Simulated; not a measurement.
# Dielectric response of SiC (10-10) films, part 3 of 5

How well do thin wurtzite SiC (10-10) films screen a perpendicular field?

Plane-wave DFT, r2SCAN, built-in PAW (the session's first sound run).

So far. Step 8 (Field on, atoms free, 12 atoms, field -0.05 V/Å): The dipole is -0.0347 e·Å, and the gap on the mesh 1.646 eV. Step 9 (Response with the atoms relaxed, 12 atoms, units 3): The induced dipole is that of a conductor 8.07 Å thick.

## 10. Relaxation, 16 atoms, units 4

This step: plane-wave DFT, r2SCAN, built-in PAW.

System of this step: SiC (10-10), 4 units. The cell holds 16 atoms: 8 Si and 8 C. Its edges and angles: a = 3.080 Å, b = 5.050 Å, c = 26.891 Å, α = 90.0°, β = 90.0°, γ = 90.0°. It derives from SiC (wurtzite SiC). Vacuum lies along c.

The next thickness, treated alike, so that differences show the interior and the faces cancel.

input.yaml

```yaml
crystal:
  lattice:
    - [3.08, 0.0, 0.0]
    - [0.0, 5.05, 0.0]
    - [0.0, 0.0, 26.8911941455]
  atoms:
    - { symbol: Si, position: [0.0, 0.0, 0.3346820506] }
    - { symbol: C, position: [0.0, 0.375, 0.3346820506] }
    - { symbol: Si, position: [0.5, 0.5, 0.3677456405] }
    - { symbol: C, position: [0.5, 0.875, 0.3677456405] }
    - { symbol: Si, position: [0.5, 0.0, 0.4338728202] }
    - { symbol: C, position: [0.5, 0.375, 0.4338728202] }
    - { symbol: Si, position: [0.0, 0.5, 0.4669364101] }
    - { symbol: C, position: [0.0, 0.875, 0.4669364101] }
    - { symbol: Si, position: [0.0, 0.0, 0.5330635899] }
    - { symbol: C, position: [0.0, 0.375, 0.5330635899] }
    - { symbol: Si, position: [0.5, 0.5, 0.5661271798] }
    - { symbol: C, position: [0.5, 0.875, 0.5661271798] }
    - { symbol: Si, position: [0.5, 0.0, 0.6322543595] }
    - { symbol: C, position: [0.5, 0.375, 0.6322543595] }
    - { symbol: Si, position: [0.0, 0.5, 0.6653179494] }
    - { symbol: C, position: [0.0, 0.875, 0.6653179494] }
kpoints:
  mp_grid: { grid: [8, 6, 1] }
hamiltonian:
  xc: r2scan
scf:
  occupations: { method: fixed }
  convergence: { dr2_threshold: 1.0e-09 }
efield:
  axis: 3
  dipole_correction: true
  ramp_position: 0.97
  ramp_width: 0.06
relax:
  f_tol: 0.003
  max_steps: 100
output:
  write_potential: true
  write_density: true
  volumetric_format: npy
```

On the command line:

```
$ dft run input.yaml --threads 8 --pin off --max-ram 12288MiB --backend cpu --events-out ev --progress --plain --runs-dir out
```

Numbers of over 12 decimals in the logs are rounded to 6 here.

The log of the run:

```text
[...]
Crystal: 16 atoms, lattice volume = 418.266 Å³
Basis set: ecut = 500 eV, 10671 PW (Γ), exchange–correlation on 96×160×800 points (64 copies of the dense FFT grid, shifted against one another)
Bands: 48, of which v1, the nominal top of the filled ones, is band 32 counted from 1 (31 counted from 0)
Symmetry: 2 space group operations
[...]
- { symbol: Si, position: [0.0, 0.000205154, 0.533309] }
    - { symbol: C, position: [0.0, 0.376537, 0.533450] }
    - { symbol: Si, position: [0.5, 0.504308, 0.565284] }
    - { symbol: C, position: [0.5, 0.877877, 0.565640] }
    - { symbol: Si, position: [0.5, -0.00954865, 0.634636] }
    - { symbol: C, position: [0.5, 0.364676, 0.633508] }
    - { symbol: Si, position: [0.0, 0.522684, 0.655862] }
    - { symbol: C, position: [0.0, 0.863262, 0.661413] }
[key lines of the parts left out:]
SCF converged after 2 iterations
Free energy (F): -7125.576578 eV
Fermi energy:    0.362261 eV
Dipole field:    D = -0.000000 V/Å  (p = -0.000000 e·Å, saw-weighted, corrected)
Work function:   Φ+ = 5.6688 eV   Φ− = 5.6688 eV
```

Wall time 72 s (8 threads of Arm Neoverse V2, shared host); peak memory 2.1 GiB; 9.3 min of CPU time.

The steps of the relaxation:

```csv
step,energy less that of the first step (eV),largest force component (eV/Å)
1,0.0000,2.6090
2,-1.0584,1.7387
3,-1.3496,1.9948
4,-1.4560,0.1100
5,-1.4592,0.0424
6,-1.4595,0.0061
7,-1.4596,0.0017
```

Forces are held to the 2 operations that the run works with; a distortion that breaks them can't arise in this run.

The atoms that moved most (Å):

```csv
atom,dx,dy,dz,length
Si15,0.000,0.115,-0.254,0.279
Si1,0.000,0.115,0.254,0.279
C16,0.000,-0.059,-0.105,0.121
C2,0.000,-0.059,0.105,0.121
Si3,0.000,-0.048,-0.064,0.080
Si13,0.000,-0.048,0.064,0.080
C14,0.000,-0.052,0.034,0.062
C4,0.000,-0.052,-0.034,0.062
```

The relaxation took 7 steps and lowered the energy by 1.5 eV; the largest force on the free atoms ends at 0.0017 eV/Å.

The gap is 1.73 eV, with the valence edge 5.67 eV and the conduction edge 3.94 eV under the upper vacuum level.

## 11. Single point on the relaxed film, 16 atoms, units 4

The next thickness, treated alike, so that differences show the interior and the faces cancel.

input.yaml

```yaml
crystal:
  lattice:
    - [3.08, 0.0, 0.0]
    - [0.0, 5.05, 0.0]
    - [0.0, 0.0, 26.8911941455]
  atoms:
    - { symbol: Si, position: [0.0, 0.0226838974, 0.3441377221] }
    - { symbol: C, position: [0.0, 0.3632623271, 0.3385867686] }
    - { symbol: Si, position: [0.5, 0.49045135, 0.3653644799] }
    - { symbol: C, position: [0.5, 0.8646755499, 0.3664920594] }
    - { symbol: Si, position: [0.5, 0.004307657, 0.4347159072] }
    - { symbol: C, position: [0.5, 0.3778773985, 0.434359558] }
    - { symbol: Si, position: [0.0, 0.5002051546, 0.4666905687] }
    - { symbol: C, position: [0.0, 0.8765366694, 0.466549595] }
    - { symbol: Si, position: [0.0, 0.0002051543, 0.5333094314] }
    - { symbol: C, position: [0.0, 0.3765366686, 0.5334504052] }
    - { symbol: Si, position: [0.5, 0.5043076566, 0.5652840928] }
    - { symbol: C, position: [0.5, 0.8778773984, 0.5656404422] }
    - { symbol: Si, position: [0.5, -0.0095486517, 0.6346355199] }
    - { symbol: C, position: [0.5, 0.3646755481, 0.6335079406] }
    - { symbol: Si, position: [0.0, 0.5226838959, 0.6558622777] }
    - { symbol: C, position: [0.0, 0.8632623258, 0.6614132314] }
kpoints:
  mp_grid: { grid: [8, 6, 1] }
hamiltonian:
  xc: r2scan
scf:
  occupations: { method: fixed }
  convergence: { dr2_threshold: 1.0e-09 }
efield:
  axis: 3
  dipole_correction: true
  ramp_position: 0.97
  ramp_width: 0.06
output:
  eigenvalues: true
  write_potential: true
  write_density: true
  volumetric_format: npy
  elf: true
```

The log of the run:

```text
[...]
Crystal: 16 atoms, lattice volume = 418.266 Å³
Basis set: ecut = 500 eV, 10671 PW (Γ), exchange–correlation on 96×160×800 points (64 copies of the dense FFT grid, shifted against one another)
Bands: 48, of which v1, the nominal top of the filled ones, is band 32 counted from 1 (31 counted from 0)
Symmetry: 2 space group operations
[...]
k-point 1: bands = [... 28 lower, -0.4703, -0.1835, 0.0052, 0.2228, 3.2000, 3.3336, 3.6741, 4.1744, ... 12 higher]
  k-point 2: bands = [... 28 lower, -0.7924, -0.3266, -0.1905, 0.1313, 3.0109, 3.0782, 3.9650, 3.9915, ... 12 higher]
  k-point 19: bands = [... 28 lower, -1.8457, -1.8457, -0.0131, -0.0131, 2.1042, 2.1042, 4.4421, 4.4421, ... 12 higher]
[key lines of the parts left out:]
SCF converged after 13 iterations
Free energy (F): -7125.576578 eV
Fermi energy:    0.362255 eV
Dipole field:    D = -0.000001 V/Å  (p = -0.000003 e·Å, saw-weighted, corrected)
Work function:   Φ+ = 5.6688 eV   Φ− = 5.6688 eV
```

Wall time 19 s (8 threads); peak memory 2.1 GiB.

The gap is 1.73 eV, with the valence edge 5.67 eV and the conduction edge 3.94 eV under the upper vacuum level.

## 12. Single point, 16 atoms, units 4, field 0.05 V/Å

input.yaml, as its differences from that of step 11:

```diff
@@ -28,3 +28,3 @@
   occupations: { method: fixed }
-  convergence: { dr2_threshold: 1.0e-09 }
+  convergence: { dr2_threshold: 1.0e-10 }
 efield:
@@ -34,4 +34,4 @@
   ramp_width: 0.06
+  amplitude: 0.05
 output:
-  eigenvalues: true
   write_potential: true
@@ -39,2 +39 @@
   volumetric_format: npy
-  elf: true
```

The log of the run:

```text
[...]
Crystal: 16 atoms, lattice volume = 418.266 Å³
Basis set: ecut = 500 eV, 10671 PW (Γ), exchange–correlation on 96×160×800 points (64 copies of the dense FFT grid, shifted against one another)
Bands: 48, of which v1, the nominal top of the filled ones, is band 32 counted from 1 (31 counted from 0)
Symmetry: 2 space group operations
k-points: 20 of 48 (time reversal used)
[...]
k-point 0: bands = [... 28 lower, -0.2201, -0.0279, 0.1377, 0.3605, 3.2179, 3.4159, 3.6351, 4.3347, ... 12 higher]
  k-point 1: bands = [... 28 lower, -0.4705, -0.1851, 0.0055, 0.2243, 3.1916, 3.3414, 3.6737, 4.1744, ... 12 higher]
  k-point 2: bands = [... 28 lower, -0.7927, -0.3262, -0.1924, 0.1330, 2.9962, 3.0925, 3.9631, 3.9928, ... 12 higher]
  k-point 19: bands = [... 28 lower, -1.8563, -1.8352, -0.0408, 0.0144, 2.0769, 2.1312, 4.4396, 4.4439, ... 12 higher]
[key lines of the parts left out:]
SCF converged after 12 iterations
Free energy (F): -7125.577649 eV
Fermi energy:    0.364000 eV
Dipole field:    D = 0.018522 V/Å  (p = 0.042814 e·Å, saw-weighted, corrected)
```

Wall time 16 s (8 threads); peak memory 2.1 GiB.

The dipole is 0.0428 e·Å, and the gap on the mesh 1.713 eV.

## 13. Single point, 16 atoms, units 4, field -0.05 V/Å

input.yaml, as its differences from that of step 12:

```diff
@@ -34,3 +34,3 @@
   ramp_width: 0.06
-  amplitude: 0.05
+  amplitude: -0.05
 output:
```

The log of the run:

```text
[...]
Crystal: 16 atoms, lattice volume = 418.266 Å³
Basis set: ecut = 500 eV, 10671 PW (Γ), exchange–correlation on 96×160×800 points (64 copies of the dense FFT grid, shifted against one another)
Bands: 48, of which v1, the nominal top of the filled ones, is band 32 counted from 1 (31 counted from 0)
Symmetry: 2 space group operations
k-points: 20 of 48 (time reversal used)
[...]
k-point 0: bands = [... 28 lower, -0.2201, -0.0279, 0.1377, 0.3605, 3.2179, 3.4159, 3.6351, 4.3347, ... 12 higher]
  k-point 1: bands = [... 28 lower, -0.4705, -0.1851, 0.0055, 0.2243, 3.1916, 3.3414, 3.6737, 4.1744, ... 12 higher]
  k-point 2: bands = [... 28 lower, -0.7927, -0.3262, -0.1924, 0.1330, 2.9962, 3.0925, 3.9631, 3.9928, ... 12 higher]
  k-point 19: bands = [... 28 lower, -1.8563, -1.8352, -0.0408, 0.0144, 2.0769, 2.1312, 4.4396, 4.4439, ... 12 higher]
[key lines of the parts left out:]
SCF converged after 12 iterations
Free energy (F): -7125.577649 eV
Fermi energy:    0.364000 eV
Dipole field:    D = -0.018522 V/Å  (p = -0.042814 e·Å, saw-weighted, corrected)
```

It took 16 s on 8 threads; peak memory 2.1 GiB.

The dipole is -0.0428 e·Å, and the gap on the mesh 1.713 eV.

## 14. Response with the atoms held, 16 atoms, units 4

This step: plane-wave DFT, r2SCAN, built-in PAW; response to a field along the normal, atoms held.

Local field over the applied field, running mean. From the potentials at -0.05 and 0.05 V/Å; running mean over 2.667 Å, taken twice. Local field over applied field against z:

```csv
z (Å),local field over applied field
5,0.987
6,0.928
7,0.764
8,0.505
9,0.264
10,0.142
11,0.121
12,0.128
13,0.134
14,0.134
15,0.128
16,0.120
17,0.149
18,0.285
19,0.535
20,0.788
21,0.939
22,0.989
```

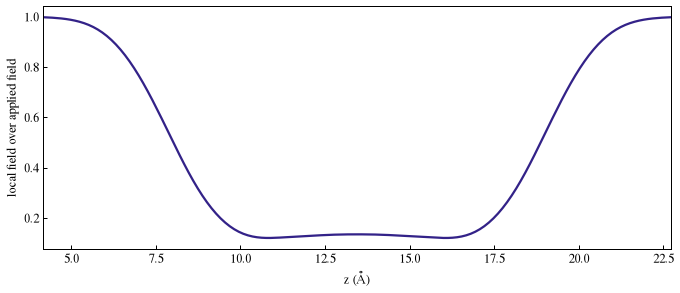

Local field over applied field against z.

The induced dipole is that of a conductor 9.96 Å thick.

## 15. Relaxing the film, 24 atoms, units 6

This step: plane-wave DFT, r2SCAN, built-in PAW.

System of this step: SiC (10-10), 6 units. The cell holds 24 atoms: 12 Si and 12 C. Its edges and angles: a = 3.080 Å, b = 5.050 Å, c = 32.226 Å, α = 90.0°, β = 90.0°, γ = 90.0°. It derives from SiC (wurtzite SiC). Vacuum lies along c.

The next thickness, treated alike, so that differences show the interior and the faces cancel.

input.yaml

```yaml
crystal:
  lattice:
    - [3.08, 0.0, 0.0]
    - [0.0, 5.05, 0.0]
    - [0.0, 0.0, 32.2259106328]
  atoms:
    - { symbol: Si, position: [0.0, 0.0, 0.2792783764] }
    - { symbol: C, position: [0.0, 0.375, 0.2792783764] }
    - { symbol: Si, position: [0.5, 0.5, 0.3068685794] }
    - { symbol: C, position: [0.5, 0.875, 0.3068685794] }
    - { symbol: Si, position: [0.5, 0.0, 0.3620489853] }
    - { symbol: C, position: [0.5, 0.375, 0.3620489853] }
    - { symbol: Si, position: [0.0, 0.5, 0.3896391882] }
    - { symbol: C, position: [0.0, 0.875, 0.3896391882] }
    - { symbol: Si, position: [0.0, 0.0, 0.4448195941] }
    - { symbol: C, position: [0.0, 0.375, 0.4448195941] }
    - { symbol: Si, position: [0.5, 0.5, 0.4724097971] }
    - { symbol: C, position: [0.5, 0.875, 0.4724097971] }
    - { symbol: Si, position: [0.5, 0.0, 0.5275902029] }
    - { symbol: C, position: [0.5, 0.375, 0.5275902029] }
    - { symbol: Si, position: [0.0, 0.5, 0.5551804059] }
    - { symbol: C, position: [0.0, 0.875, 0.5551804059] }
    - { symbol: Si, position: [0.0, 0.0, 0.6103608118] }
    - { symbol: C, position: [0.0, 0.375, 0.6103608118] }
    - { symbol: Si, position: [0.5, 0.5, 0.6379510147] }
    - { symbol: C, position: [0.5, 0.875, 0.6379510147] }
    - { symbol: Si, position: [0.5, 0.0, 0.6931314206] }
    - { symbol: C, position: [0.5, 0.375, 0.6931314206] }
    - { symbol: Si, position: [0.0, 0.5, 0.7207216236] }
    - { symbol: C, position: [0.0, 0.875, 0.7207216236] }
kpoints:
  mp_grid: { grid: [8, 6, 1] }
hamiltonian:
  xc: r2scan
scf:
  occupations: { method: fixed }
  convergence: { dr2_threshold: 1.0e-09 }
efield:
  axis: 3
  dipole_correction: true
  ramp_position: 0.97
  ramp_width: 0.06
relax:
  f_tol: 0.003
  max_steps: 100
output:
  write_potential: true
  write_density: true
  volumetric_format: npy
```

The log of the run:

```text
[...]
Crystal: 24 atoms, lattice volume = 501.242 Å³
Basis set: ecut = 500 eV, 12789 PW (Γ), exchange–correlation on 96×160×960 points (64 copies of the dense FFT grid, shifted against one another)
Bands: 72, of which v1, the nominal top of the filled ones, is band 48 counted from 1 (47 counted from 0)
Symmetry: 2 space group operations
[...]
- { symbol: Si, position: [0.0, -0.00115232, 0.610327] }
    - { symbol: C, position: [0.0, 0.375793, 0.610407] }
    - { symbol: Si, position: [0.5, 0.503976, 0.637097] }
    - { symbol: C, position: [0.5, 0.877365, 0.637480] }
    - { symbol: Si, position: [0.5, -0.010500, 0.694958] }
    - { symbol: C, position: [0.5, 0.363857, 0.693952] }
    - { symbol: Si, position: [0.0, 0.521861, 0.712685] }
    - { symbol: C, position: [0.0, 0.862402, 0.717357] }
[key lines of the parts left out:]
SCF converged after 2 iterations
Free energy (F): -10690.868955 eV
Fermi energy:    1.800005 eV
Dipole field:    D = -0.000000 V/Å  (p = -0.000000 e·Å, saw-weighted, corrected)
Work function:   Φ+ = 5.7643 eV   Φ− = 5.7643 eV
```

It took 2.4 min on 8 threads; peak memory 3 GiB.

Step by step:

```csv
step,energy less that of the first step (eV),largest force component (eV/Å)
1,0.0000,2.6109
2,-1.0564,1.7406
3,-1.3453,1.9792
4,-1.4463,0.2139
5,-1.4524,0.0385
6,-1.4527,0.0172
7,-1.4528,0.0040
8,-1.4528,0.0003
```

Forces are held to the 2 operations that the run works with; a distortion that breaks them can't arise in this run.

The atoms that moved most (Å):

```csv
atom,dx,dy,dz,length
Si1,0.000,0.110,0.259,0.282
Si23,0.000,0.110,-0.259,0.282
C24,0.000,-0.064,-0.108,0.126
C2,0.000,-0.064,0.108,0.126
Si3,0.000,-0.053,-0.059,0.079
Si21,0.000,-0.053,0.059,0.079
C4,0.000,-0.056,-0.026,0.062
C22,0.000,-0.056,0.026,0.062
```

Final coordinates:

```cif
data_structure
_symmetry_space_group_name_H-M 'P 1'
_symmetry_Int_Tables_number 1
_cell_length_a 3.0800
_cell_length_b 5.0500
_cell_length_c 32.2259
_cell_angle_alpha 90.000
_cell_angle_beta 90.000
_cell_angle_gamma 90.000
_cell_volume 501.24
loop_
_atom_site_label
_atom_site_type_symbol
_atom_site_fract_x
_atom_site_fract_y
_atom_site_fract_z
_atom_site_occupancy
Si1 Si 0.00000 0.02186 0.28732 1
C2 C 0.00000 0.36240 0.28264 1
Si3 Si 0.50000 0.48950 0.30504 1
C4 C 0.50000 0.86386 0.30605 1
Si5 Si 0.50000 0.00398 0.36290 1
C6 C 0.50000 0.37737 0.36252 1
Si7 Si 0.00000 0.49885 0.38967 1
C8 C 0.00000 0.87579 0.38959 1
Si9 Si 0.00000 0.00174 0.44496 1
C10 C 0.00000 0.37701 0.44514 1
Si11 Si 0.50000 0.50084 0.47250 1
C12 C 0.50000 0.87681 0.47227 1
Si13 Si 0.50000 0.00084 0.52750 1
C14 C 0.50000 0.37681 0.52773 1
Si15 Si 0.00000 0.50174 0.55504 1
C16 C 0.00000 0.87701 0.55486 1
Si17 Si 0.00000 0.99885 0.61033 1
C18 C 0.00000 0.37579 0.61041 1
Si19 Si 0.50000 0.50398 0.63710 1
C20 C 0.50000 0.87737 0.63748 1
Si21 Si 0.50000 0.98950 0.69496 1
C22 C 0.50000 0.36386 0.69395 1
Si23 Si 0.00000 0.52186 0.71268 1
C24 C 0.00000 0.86240 0.71736 1
```

Running mean over 2.667 Å of the planar mean; the ramp of the sawtooth is left out. Table of electron's electrostatic potential energy less the highest filled level by z:

```csv
z (Å),electron's electrostatic potential energy less the highest filled level (eV)
4,5.76
6,5.74
8,0.682
10,-7.99
12,-7.59
14,-7.64
16,-7.67
18,-7.63
20,-7.62
22,-8.26
24,-1.11
26,5.71
28,5.76
```

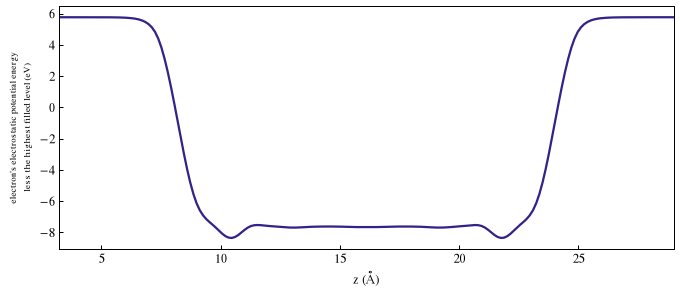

Electron's electrostatic potential energy less the highest filled level, plotted against z.

The relaxation took 8 steps and lowered the energy by 1.5 eV; the largest force on the free atoms ends at 2.9e-4 eV/Å.

The gap is 1.81 eV, with the valence edge 5.76 eV and the conduction edge 3.95 eV under the upper vacuum level.

## 16. Side by side

Times are for 8 threads of Arm Neoverse V2, shared host. The series side by side:

```csv
no.,units,gap by band count (eV),"ionisation energy, upper face (eV)","electron affinity, upper face (eV)",time,memory (GiB)
1,3,1.655,5.546,3.890,55 s,1.7
2,4,1.731,5.669,3.938,72 s,2.1
3,6,1.812,5.764,3.952,2.4 min,3.0
```

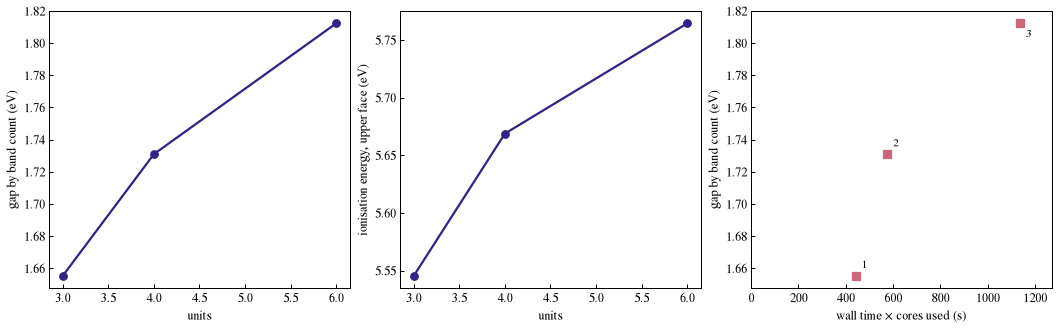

The series as plots; the last panel sets the first result against cost, with the runs numbered as in the table.

The valence density, planar mean (3) oscillates, so the rows of the table below give means over windows of 1 Å about each position, cut where the curve ends. Its maxima inside the range that stand out by 2 % of the span (Å: e/Å³): 9.6: 0.585, 12.1: 0.552, 14.7: 0.585. Its minima: 10.8: 0.236, 13.5: 0.236.

The runs together. Valence density, planar mean against z; means over each step:

```csv
z (Å),3 (e/Å³),4 (e/Å³),6 (e/Å³)
5,1.9e-5,1.9e-5,1.9e-5
6,3.1e-4,3.1e-4,3.1e-4
7,0.00509,0.00514,0.00512
8,0.0771,0.0771,0.0766
9,0.434,0.431,0.429
10,0.445,0.445,0.447
11,0.283,0.284,0.285
12,0.503,0.500,0.497
13,0.323,0.328,0.331
14,0.373,0.354,0.353
15,0.503,0.487,0.485
16,0.131,0.275,0.282
17,0.00958,0.476,0.441
18,5.6e-4,0.388,0.412
19,3.5e-5,0.0591,0.292
20,2.2e-6,0.00378,0.499
21,0,2.3e-4,0.324
22,0,1.4e-5,0.376
23,0,9.4e-7,0.498
24,0,0,0.186
```

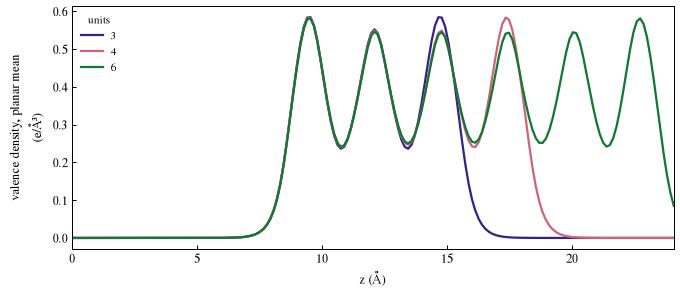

Valence density, planar mean, plotted against z.

(Part 3 of 5 ends here.)

[Logs are printed without paths, hosts, clocks, repeated set-up lines and the standing remarks that a program may print on its own settings, such as how far it seeks lower states.]

[Hosts, paths, dates, database ids (printed as entryN), source tags and the programs' standing remarks are cut or masked in the printed files.]

[Maps of the electrostatic potential energy from the program leave out the sawtooth potential of an applied field or a dipole correction, so their vacuum need not be flat; planar profiles and work functions include it.]
